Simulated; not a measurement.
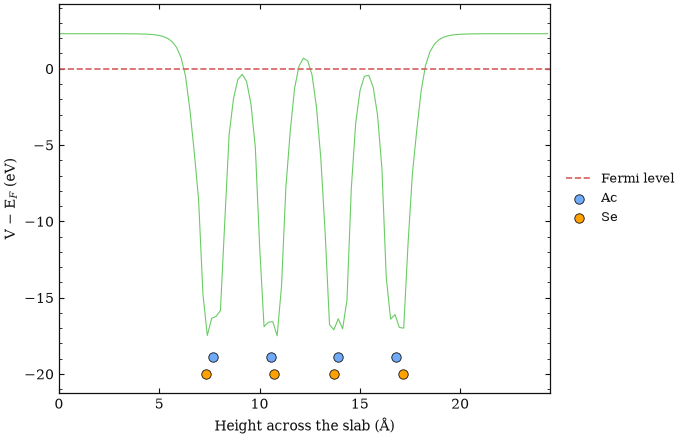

Plane-averaged electrostatic potential energy of an electron across the slab; circles at the bottom mark the heights of the atoms.

Calculation on a (100) slab cut from AcSe (Fm-3m), ended by AcSe planes, 8 atoms in the cell.

Computed with an electronic-structure code: DFT PBE, scalar-relativistic, plane waves, PAW, no spin polarisation, 8×8×1 k mesh, 600 eV cutoff, Gaussian smearing of 0.1 eV.

Q: What is the work function?

A: The work function is 2.29 eV, the same on both faces. The two vacuum levels agree, so the slab has no net dipole along its normal.

Q: How thick are slab and vacuum?

A: The outermost atoms are 9.8 Å apart, which leaves 14.6 Å of vacuum in a cell 24.5 Å high.

Spin-orbit coupling is left out, which matters for Ac.

The PBE single point behind this (8 atoms in its input) took 8.5 min of wall time on 2 threads of Arm Neoverse V1, with a peak memory of 3.4 GiB. The host was shared, so the time is rough. The program was a development build.
